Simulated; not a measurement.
**Single-point calculation of SiC2**

The run: single-point calculation of SiC2 (6 atoms in the cell). Method and program: DFT, PBE, plane waves, PAW.

The structure was made by swapping elements on the sites of another compound; it need not be a known phase. The run did not end well.

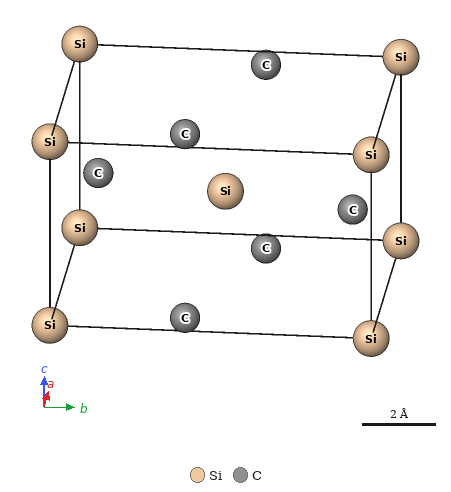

Figure 1. The structure as given in the input (ball-and-stick view of the cell of the calculation, seen at an oblique angle).

Input file:
```yaml
crystal:
  lattice:
    - [7.42267442, 0.0, 0.0]
    - [0.0, 8.94487732, 0.0]
    - [0.0, 0.0, 5.46065076]
  atoms:
    - { symbol: Si, position: [0.0, 0.0, 0.0] }
    - { symbol: Si, position: [0.5, 0.5, 0.5] }
    - { symbol: C, position: [0.1323608845, 0.4081815298, 0.0] }
    - { symbol: C, position: [0.8676391155, 0.5918184702, 0.0] }
    - { symbol: C, position: [0.6323608845, 0.0918184702, 0.5] }
    - { symbol: C, position: [0.3676391155, 0.9081815298, 0.5] }
basis:
  ecutwfc: 420
kpoints:
  mp_grid: { grid: [10, 8, 12] }
hamiltonian:
  xc: pbe
scf:
  occupations: { method: gaussian, width: 0.1 }
  max_iter: 100
output:
  forces: true
  eigenvalues: true
  stress: true
```

Command:
```bash
dft run input.yaml --threads 1 --pin off --max-ram 2560MiB --backend cpu --events-out ev --progress --plain --runs-dir out
```

The program's output:
```
Engine: dft, aarch64-unknown-linux-gnu
Pseudopotentials: kind: paw
Pseudopotential: Si, paw, valence charge 4, recommended cutoff 420 eV (normal), Si.paw
Pseudopotential: C, paw, valence charge 4, recommended cutoff 420 eV (normal), C.paw
Functional definition: PBE
  parameter kappa = 0.804
  parameter beta = 0.06672455060314922
  exchange = pbe_x(kappa = kappa, mu = beta*pi^2/3)
  correlation = pbe_c(beta = beta)
Crystal: 6 atoms, lattice volume = 362.559 Å³
Basis set: ecut = 420 eV, 7099 PW (Γ), exchange–correlation on 100×120×80 points (8 copies of the dense FFT grid, shifted against one another)
Bands: 18, of which v1, the nominal top of the filled ones, is band 12 counted from 1 (11 counted from 0)
Symmetry: 8 space group operations
Space group: Pnnm (ITA 58), of the structure as read, at distance tolerance 7.1e-5 Å
k-points: 210 of 960
Non-local potential: Si, projectors of the file, l = 0: 2, l = 1: 2, l = 2: 2
Non-local potential: C, projectors of the file, l = 0: 2, l = 1: 2, l = 2: 1
PAW form: soft (Blöchl's): semilocal exchange-correlation on the pseudo side does not see the compensation charge
PAW one-centre angular grid: Si, 110 points (default); XC on 64 Gauss nodes
PAW one-centre angular grid: C, 110 points (default); XC on 64 Gauss nodes
Initial density: superposition of atomic densities (neutral atoms: chi_scale 0, normalization atom), corrected by the library's trained network
Initial wavefunctions: pseudopotential atomic-orbital guess
Functional: x = pbe(κ = 0.804, μ = 0.2195149727645171), c = pbe(β = 0.06672455060314922)
SCF iter   1: F=—  HF=-2238.679592 eV  |F-HF|=—  |Δ(HF+E_count)|=         —  Δρ=1.97e-2  dr2=5.04e0  ethr=1.77e-3  ⟨swp⟩=5.8  Hψ=14544  notcnv=0
preconditioner: auto → LDOS  [metal: Δε(μ)=0.010 eV  Ē_g=4.477 eV  σ=0.100 eV  W_gap=0.06  n_scr=34 (ndim 8)  ℏωp=9.6 eV  f_vac=0.163  D(μ)=6.17/eV (n_scr^D=34)  β→1.0]
SCF iter   2: F=—  HF=-2239.045112 eV  |F-HF|=—  |Δ(HF+E_count)|=   3.66e-1  Δρ=3.67e-2  dr2=1.96e1  ethr=1.77e-3  ⟨swp⟩=3.0  Hψ=9333  notcnv=0  defer=18  recentre
SCF iter   3: F=—  HF=-2238.389906 eV  |F-HF|=—  |Δ(HF+E_count)|=   6.55e-1  Δρ=9.37e-3  dr2=1.24e0  ethr=1.77e-3  ⟨swp⟩=3.1  Hψ=9193  notcnv=0
SCF iter   4: F=—  HF=-2238.321538 eV  |F-HF|=—  |Δ(HF+E_count)|=   6.84e-2  Δρ=9.38e-4  dr2=2.75e-3  ethr=1.77e-3  ⟨swp⟩=1.9  Hψ=4796  notcnv=0
SCF iter   5: F=—  HF=-2238.322055 eV  |F-HF|=—  |Δ(HF+E_count)|=   5.18e-4  Δρ=9.08e-4  dr2=1.11e-2  ethr=1.15e-5  ⟨swp⟩=2.1  Hψ=7834  notcnv=0
SCF iter   6: F=—  HF=-2238.321475 eV  |F-HF|=—  |Δ(HF+E_count)|=   5.80e-4  Δρ=1.45e-4  dr2=1.17e-4  ethr=1.15e-5  ⟨swp⟩=2.2  Hψ=4928  notcnv=0
SCF iter   7: F=—  HF=-2238.321498 eV  |F-HF|=—  |Δ(HF+E_count)|=   2.27e-5  Δρ=1.42e-4  dr2=2.95e-4  ethr=4.89e-7  ⟨swp⟩=2.1  Hψ=5176  notcnv=0
SCF iter   8: F=—  HF=-2238.321483 eV  |F-HF|=—  |Δ(HF+E_count)|=   1.51e-5  Δρ=1.16e-5  dr2=6.94e-7  ethr=4.89e-7  ⟨swp⟩=2.0  Hψ=4569  notcnv=0
```

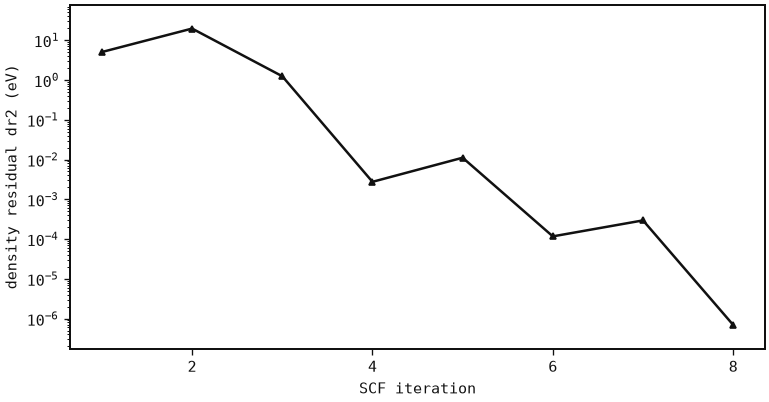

Figure 2. Convergence of the self-consistent field: density residual dr2 against the SCF iteration. The run ended after 8 iterations.

Outcome:

- outcome: stopped at the time limit
- space group (tolerance 0.01 Å): Pnnm (58)
- hardware: 1 thread of Arm Neoverse N1, 24 GiB of memory available, shared host
- wall time: 1.8 min
- peak memory: 1.2 GiB

What went wrong:

The input was spoiled on purpose: a lattice typed in bohr (`crystal.lattice`). Numbers in bohr are read as ångström, so the cell is 1.89 times too large and the atoms hardly bond. The run was cut off by its time limit, so the output is incomplete.
